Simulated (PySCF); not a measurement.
**C4H5FO5: density, localisation and related maps**

```xyz
15

O     3.1709   -0.5627    0.0759
C     2.5217    0.4325    0.0863
O     1.1998    0.5246   -0.0865
C     0.4718   -0.6789   -0.2830
O    -0.3730   -0.5342   -1.3581
C    -1.4290    0.3494   -1.0623
O    -2.1457   -0.0949    0.0685
C    -1.3231   -0.2626    1.1430
F    -0.9340    0.9746    1.6140
O    -0.2027   -1.0231    0.8910
H     2.9132    1.4501    0.2342
H     1.1691   -1.5011   -0.4940
H    -1.0438    1.3666   -0.8936
H    -2.1164    0.3184   -1.9073
H    -1.8832   -0.7507    1.9500
```

Geometry: GFN2-xTB.

The calculation used PBE0/def2-SVPD, SCF density, gas phase (PySCF).

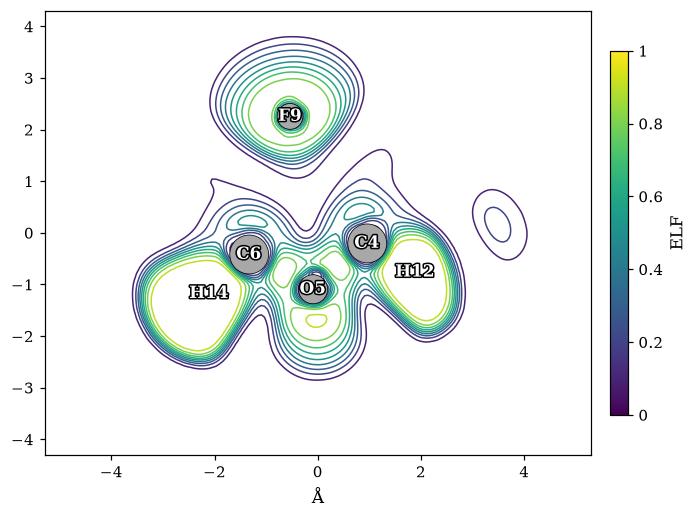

Figure 1. Electron localisation function on the plane of atoms C4, O5 and C6. Grey discs cover the atomic cores.

> Read the bonding off the picture.

Atoms in the plane: C, O, F and H.
C–H (1.09 Å): the ELF climbs to about 1 towards the hydrogen, as it does in any bond to H (a covalent bond by its length).
C–O (1.37 Å): the ELF peaks at about 0.90 between the atoms: a polar covalent bond.
The ELF also peaks beside O5 and F9, away from the bonds: lone-pair regions.

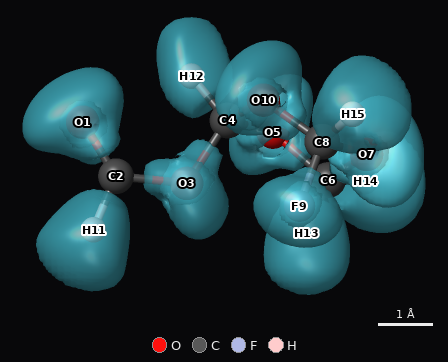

Figure 2. Isosurface of the electron localisation function at 0.75 (cyan), seen from one side. Only the valence region is drawn (cores and ρ < 0.01 e/Å³ removed).

> What do the ELF domains correspond to?

The surface consists of five regions around hydrogen nuclei, one region on F in which the atom's valence shell and bonds are merged and five regions on O in which the atom's valence shell and bonds are merged. Along the contacts the grid gives the following. C–O (1.19 Å): the ELF peaks at about 0.85 between the atoms: a short, multiple covalent bond. C–F (1.38 Å): the ELF peaks at about 0.85 between the atoms: a polar covalent bond.

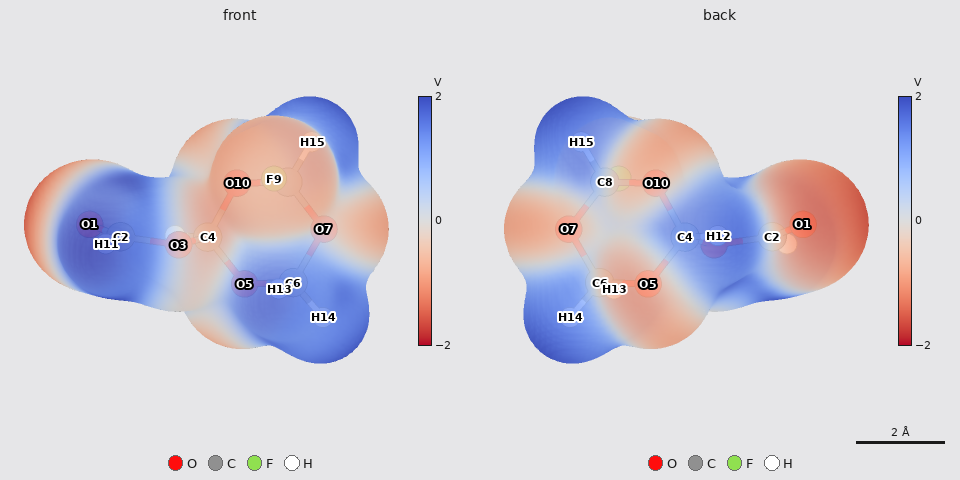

Figure 3. The electrostatic potential painted on the density surface at 0.004 e/bohr³, seen from the front and from behind; the colour scale runs from red (negative) to blue (positive).

> Which sites attract a positive test charge, and which a negative one?

A positive charge is drawn to the negative regions and a negative charge to the positive ones. The most negative region (about −1.5 V, or −35 kcal/mol for a unit charge) lies over O1, the most positive (about +1.9 V, or +44 kcal/mol for a unit charge) over C2, H11, H14 and H15. O1 is a likely acceptor of a hydrogen bond.

Time and hardware: the TDDFT PBE0/def2-SVPD run behind this (15 atoms in its input) took 1.9 min of wall time on one thread of Arm Neoverse N1, with a peak memory of 1 GiB. The host was shared with other jobs, which can slow a run.
